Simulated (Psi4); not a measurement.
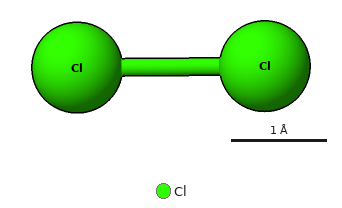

Fig. 1: The structure as given in the input (ball-and-stick view, seen on its broad side). Bond lengths as drawn: Cl–Cl 1.98 Å.

## Polarizability calculation, with input and output: Cl$_{2}$

- system: Cl$_{2}$, SMILES ClCl
- method: B3LYP/def2-SVP, RKS (Psi4 1.11)

The geometry comes from this level: PBE0-D4/def2-TZVP.

**Input file (calc.in)**
```
memory 1600 mb

molecule m {
  0 1
  Cl     0.845690    -0.281600     0.433600
  Cl    -0.845690     0.281600    -0.433600
  symmetry c1
}

set {
  basis                def2-SVP
  puream               true
  scf_type             pk
  dft_radial_points    99
  dft_spherical_points 590
  d_convergence        0.01
  e_convergence        0.01
}

e, wfn = properties('b3lyp', properties=['dipole_polarizabilities'], return_wfn=True)
```

Command:
```bash
psi4 calc.in calc.out -n 1
```

**Output**
```
Psi4 1.11 release

   => Loading Basis Set <=

    Name: DEF2-SVP
    Role: ORBITAL
    Keyword: BASIS

         ---------------------------------------------------------
                                   SCF
                              RKS Reference
                        1 Threads,   1525 MiB Core
         ---------------------------------------------------------

  ==> Geometry <==

    Molecular point group: c1
    Full point group: D_inf_h

    Geometry (in Angstrom), charge = 0, multiplicity = 1:

       Center              X                  Y                   Z               Mass
    ------------   -----------------  -----------------  -----------------  -----------------
         CL           0.991210924123    -0.000000000000    -0.000000000000    34.968852682000
         CL          -0.991210924123     0.000000000000     0.000000000000    34.968852682000

  Running in c1 symmetry.

  Rotational constants: A = ************  B =      0.24533  C =      0.24533 [cm^-1]
  Rotational constants: A = ************  B =   7354.84730  C =   7354.84730 [MHz]
  Nuclear repulsion =   77.144132576525436

  Charge       = 0
  Multiplicity = 1
  Electrons    = 34
  Nalpha       = 17
  Nbeta        = 17

  ==> Algorithm <==

  SCF Algorithm Type is PK.
  DIIS enabled.
  MOM disabled.
  Fractional occupation disabled.
  Guess Type is SAD.
  Energy threshold   = 1.00e-02
  Density threshold  = 1.00e-02
  Integral threshold = 1.00e-12

  ==> Primary Basis <==

  Basis Set: DEF2-SVP
    Blend: DEF2-SVP
    Number of shells: 16
    Number of basis functions: 36
    Number of Cartesian functions: 38
    Spherical Harmonics?: true
    Max angular momentum: 2

  ==> DFT Potential <==

   => LibXC <=

    Version 7.1.2

   => Composite Functional: B3LYP <=

    B3LYP Hyb-GGA Exchange-Correlation Functional

    Deriv               =              1
    GGA                 =           TRUE
    Meta                =          FALSE

    Exchange Hybrid     =           TRUE
    MP2 Hybrid          =          FALSE

   => Exchange Functionals <=

    0.0800   Slater exchange
    0.7200         Becke 88

   => Exact (HF) Exchange <=

    0.2000               HF

   => Correlation Functionals <=

    0.1900   Vosko, Wilk & Nusair (VWN5_RPA)
    0.8100   Lee, Yang & Parr

   => LibXC Density Thresholds  <==

    XC_HYB_GGA_XC_B3LYP:  1.00E-15

   => Molecular Quadrature <=

    Radial Scheme          =       TREUTLER
    Pruning Scheme         =           NONE
    Nuclear Scheme         =       TREUTLER

    Blocking Scheme        =         OCTREE
    BS radius alpha        =              1
    Pruning alpha          =              1
    Radial Points          =             99
    Spherical Points       =            590
    Total Points           =         101202
    Total Blocks           =            824
    Max Points             =            255
    Max Functions          =             35
    Weights Tolerance      =       1.00E-15

  ==> Integral Setup <==

  Using in-core PK algorithm.
   Calculation information:
      Number of atoms:                   2
      Number of AO shells:              16
      Number of primitives:             36
      Number of atomic orbitals:        38
      Number of basis functions:        36

      Integral cutoff                 1.00e-12
      Number of threads:                 1

  Performing in-core PK
  Using 444222 doubles for integral storage.
  We computed 8628 shell quartets total.
  Whereas there are 9316 unique shell quartets.

  ==> DiskJK: Disk-Based J/K Matrices <==

    J tasked:                  Yes
    K tasked:                  Yes
    wK tasked:                  No
    Memory [MiB]:             1055
    Schwarz Cutoff:          1E-12

  Cached 100.0% of DFT collocation blocks in 0.087 [GiB].

  Minimum eigenvalue in the overlap matrix is 3.9000232372E-02.
  Reciprocal condition number of the overlap matrix is 1.3924625837E-02.
    Using symmetric orthogonalization.

  ==> Pre-Iterations <==

  SCF Guess: Superposition of Atomic Densities via on-the-fly atomic UHF (no occupation information).

   -------------------------
    Irrep   Nso     Nmo
   -------------------------
     A         36      36
   -------------------------
    Total      36      36
   -------------------------

  ==> Iterations <==

                        Total Energy        Delta E     RMS |[F,P]|

   @RKS iter SAD:  -920.05256875274040   -9.20053e+02   0.00000e+00
   @RKS iter   1:  -920.08164300701560   -2.90743e-02   4.18639e-03 DIIS/ADIIS
   @RKS iter   2:  -920.08895019716203   -7.30719e-03   2.12413e-03 DIIS/ADIIS
  Energy and wave function converged.

  ==> Post-Iterations <==

   Electrons on quadrature grid:
      Ntotal   =   33.9999994120 ; deviation = -5.880e-07

    Orbital Energies [Eh]
    ---------------------

    Doubly Occupied:

       1A   -101.548057     2A   -101.548002     3A     -9.502589
       4A     -9.502546     5A     -7.275664     6A     -7.275564
       7A     -7.259288     8A     -7.259288     9A     -7.259284
      10A     -7.259284    11A     -0.934285    12A     -0.758933
      13A     -0.468839    14A     -0.402364    15A     -0.402364
      16A     -0.297165    17A     -0.297165

    Virtual:

      18A     -0.107328    19A      0.401560    20A      0.519397
      21A      0.554496    22A      0.583554    23A      0.583554
      24A      0.725610    25A      0.725610    26A      0.773448
      27A      0.773448    28A      0.788760    29A      0.788760
      30A      0.805237    31A      0.828344    32A      0.828344
      33A      1.019460    34A      1.019460    35A      1.041800
      36A      1.419412

    Final Occupation by Irrep:
              A
    DOCC [    17 ]
    NA   [    17 ]
    NB   [    17 ]

  @RKS Final Energy:  -920.08895019716203

   => Energetics <=

    Nuclear Repulsion Energy =             77.1441325765254362
    One-Electron Energy =               -1422.9871423689669427
    Two-Electron Energy =                 471.2145766735787902
    DFT Exchange-Correlation Energy =     -45.4605170782992829
    Empirical Dispersion Energy =           0.0000000000000000
    VV10 Nonlocal Energy =                  0.0000000000000000
    Total Energy =                       -920.0889501971620348

Computation Completed

Properties will be evaluated at   0.000000,   0.000000,   0.000000 [a0]

Properties computed using the B3LYP density matrix

 Multipole Moments:

 ------------------------------------------------------------------------------------
     Multipole            Electronic (a.u.)      Nuclear  (a.u.)        Total (a.u.)
 ------------------------------------------------------------------------------------

 L = 1.  Multiply by 2.5417464519 to convert [e a0] to [Debye]
 Dipole X            :         -0.0000000            0.0000000           -0.0000000
 Dipole Y            :          0.0000000            0.0000000            0.0000000
 Dipole Z            :          0.0000000            0.0000000            0.0000000
 Magnitude           :                                                    0.0000000

 ------------------------------------------------------------------------------------

         ---------------------------------------------------------
                       CPSCF Linear Response Solver
         ---------------------------------------------------------

   ==> Requested Responses <==

    Dipole polarizabilities

   ==> Coupled-Perturbed RKS Solver <==

    Maxiter             =         100
    Convergence         =   1.000E-06
    Number of equations =           3
   -----------------------------------------------------
     Iter   Residual RMS      Max RMS  Remain  Time [s]
   -----------------------------------------------------
    Guess      2.719e+00    3.096e+00       3         1
        1      6.515e-01    1.043e+00       3         1
        2      8.650e-02    2.099e-01       3         1
        3      1.103e-02    2.514e-02       3         2
        4      8.662e-04    2.206e-03       3         2
        5      3.164e-05    6.683e-05       3         2
        6      8.529e-07    2.021e-06       1         3
        7      1.931e-07    4.163e-08       0         3
   -----------------------------------------------------

    Solver has converged.

   ==> Response Properties <==

    => Dipole polarizabilities <=

              X          Y          Z
    ----- ---------- ---------- ----------
      X     29.65413   -0.00000    0.00000
      Y      0.00000   10.67225   -0.00000
      Z      0.00000   -0.00000   10.67225

	total time  =          4 seconds =       0.07 minutes

    Psi4 run time: 0:00:04.28
```

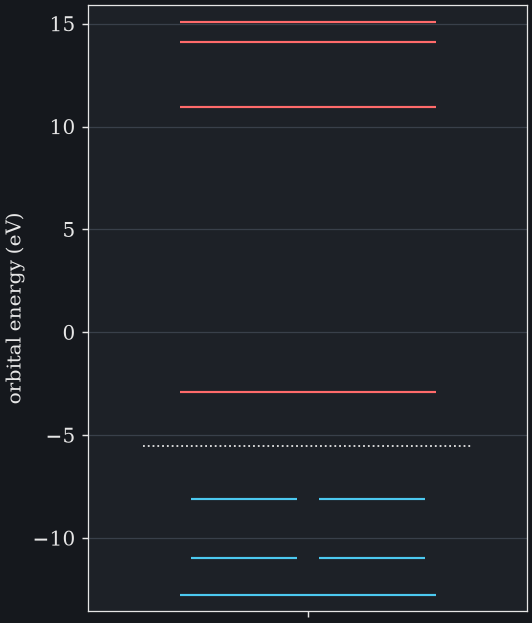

Fig. 2: Orbital energies near the frontier; the dotted line parts filled from empty levels, and levels within 0.02 eV of each other stand side by side. Highest filled −8.09 eV, lowest empty −2.92 eV, 5.17 eV apart.

**Summary**

```tsv
quantity	value
outcome	converged
total energy	−920.088950 hartree
basis functions	36
HOMO	−8.09 eV
LUMO	−2.92 eV
dipole moment	0.00 D
hardware	1 thread of Intel Xeon @ 2.70GHz, 189 GiB of memory available, shared host
wall time	6 s
peak memory	0.29 GiB
```

**Remarks**

These settings are looser than, or depart from, a standard set-up, so the numbers are not reference values for this system.
